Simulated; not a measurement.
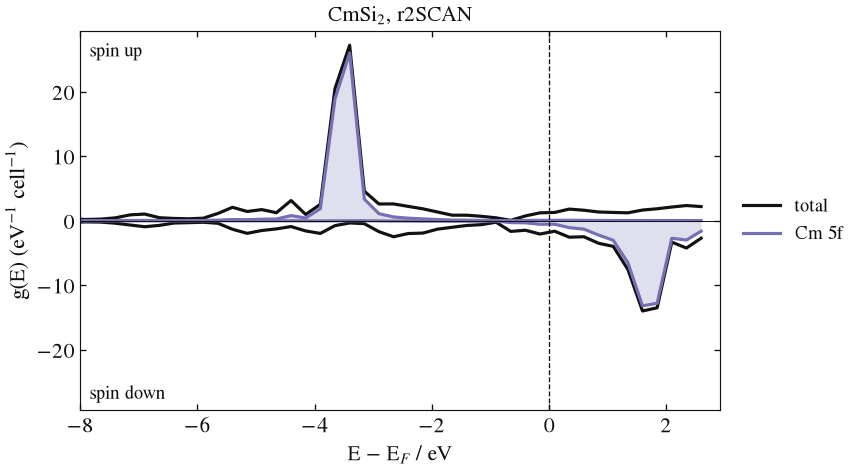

Density of states. Energies are counted from the Fermi level. The partial curves are projected on Löwdin-orthogonalised atomic shells. Spin-down states are drawn negative.

Calculation on CmSi$_{2}$, space group P1 (No. 1), 6 atoms in the cell.

Method: DFT with r2SCAN, PAW plane waves, spin-polarised, 5×5×3 k mesh, 500 eV cutoff, Fermi-Dirac smearing of 0.1 eV.

Q: Metal or insulator, and how many states lie at the Fermi level?

A: It is a metal. The density of states at the Fermi level is about 3.1 per eV and cell (mean within 0.25 eV), or 0.52 per atom.

Q: Where is the centre of the Cm 5f band?

A: Over the range shown, the centre of the Cm 5f weight lies 1.1 eV below the Fermi level, and about 50 % of the shell is filled. The centres of the two spins are 4.9 eV apart (the exchange splitting).

Q: What do the unequal spin channels mean for the moment?

A: The two spin channels differ: the cell has a net moment of 13.2 μB, with spin up in the majority.

This magnetic state lies 4 meV an atom above the lowest one found. The atoms aren't at rest in this cell (largest force 2.8 eV/Å), so the relaxed material can differ. The cell is at 7 GPa in this functional. Spin-orbit coupling is left out, which matters for Cm.

The run behind this (6 atoms in its input) took 82 s on one thread (processor not recorded). The program was a development build.
